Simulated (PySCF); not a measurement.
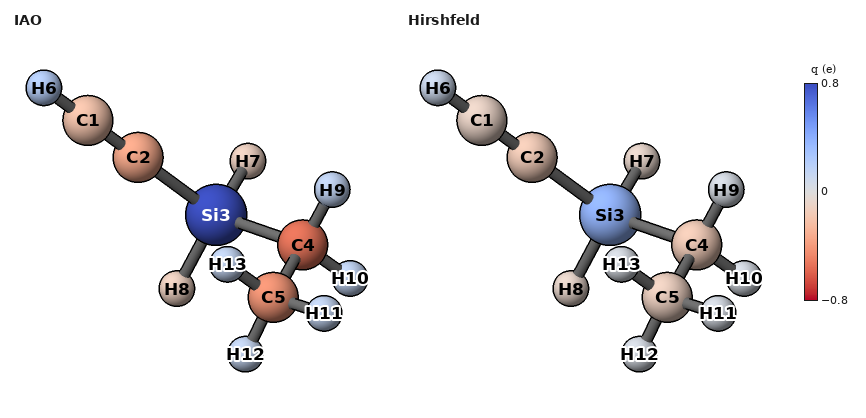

Atomic charges of one calculation by 2 schemes, on one colour scale. Computed geometry: GFN2-xTB optimisation. No frequency run is at hand to confirm it as a minimum. Level of theory: PBE0/pcSseg-1 (PySCF 2.14.0).

Which scheme gives the most polar picture (largest mean size of the charges)?

The IAO charges are the largest in size here.

On which atom do the schemes disagree most?

On Si3 (from 0.36 to 0.78 e).

List the charges (e), one line for each set of equivalent atoms.

```tsv
atom	IAO	Hirshfeld
C1	−0.19	−0.09
C2	−0.33	−0.15
Si3	0.78	0.36
C4	−0.53	−0.15
C5	−0.41	−0.12
H6	0.20	0.10
H7	−0.12	−0.07
H8	−0.12	−0.07
H9	0.15	0.04
H10	0.15	0.04
H11	0.14	0.04
H12	0.14	0.04
H13	0.14	0.04
```

The geometry is semi-empirical. Around Si such bond lengths and angles can be off by a tenth of an ångström or more and by several degrees, and values that hang on the shape move with them.

Cost: the PBE0/pcSseg-1 NMR shielding run behind this (13 atoms in its input) took 13 s of wall time on one thread of Arm Neoverse V1, with a peak memory of 0.62 GiB. The host was shared with other jobs.
